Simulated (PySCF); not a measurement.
System: C2H9N3Si2.

```xyz
16

C    -1.7740   -0.5204   -1.0375
N    -1.7200    0.4856   -0.0018
Si   -0.3272    0.8268    0.9468
C    -0.0500   -0.4632    2.2955
N     0.1712   -1.2978    3.0521
Si    1.5748    0.8530   -0.3552
N     2.0044   -0.7990   -0.6091
H    -2.0571   -1.5045   -0.6478
H    -0.7928   -0.6068   -1.5002
H    -2.4986   -0.2312   -1.8017
H    -2.6299    0.6467    0.4050
H    -0.7190    2.0189    1.7086
H     2.6227    1.6745    0.2818
H     1.4094    1.3793   -1.7146
H     1.9904   -1.4375    0.1710
H     2.7882   -1.0153   -1.2043
```

Geometry: GFN2-xTB.

The calculation used PySCF 2.14.0, CAM-B3LYP/def2-SVPD, SCF density, gas phase.

**What can the converged electron density and electron localisation function tell about the bonding?**

C–N (1.15 Å): ρ at the midpoint is about 3.6 e/Å³; the ELF peaks at about 0.85 between the atoms; a multiple bond.
Si–N (1.72 Å): the density is about 1.1 e/Å³ at the midpoint; the ELF peaks at about 0.90 between the atoms; a polar covalent bond.
C–Si (1.89 Å): ρ at the midpoint is about 0.87 e/Å³; the ELF peaks at about 1 between the atoms; localised, covalent bonding.

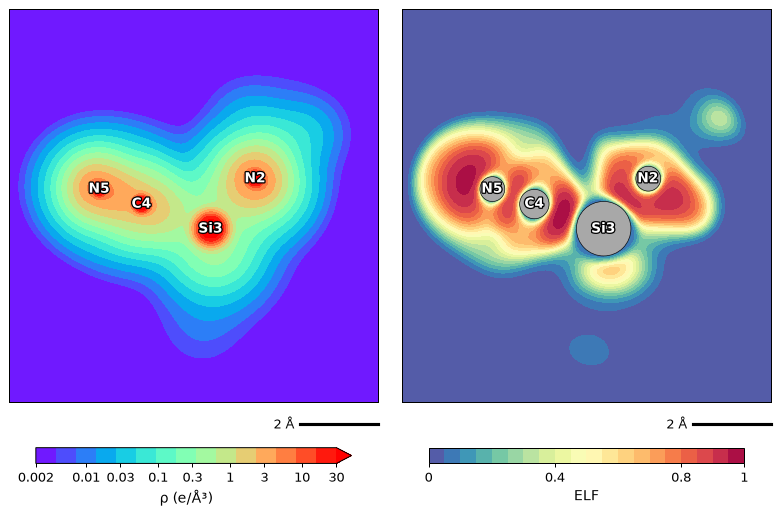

Computed electron density and electron localisation function on the plane of atoms N2, Si3 and C4, in this order. Grey discs cover the atomic cores in the ELF map. 

The TDDFT CAM-B3LYP/def2-SVPD run behind this (16 atoms in its input) took 1.8 min (wall time) on one thread of Arm Neoverse N1, with a peak memory of 0.99 GiB. The host was shared, so the time is rough.
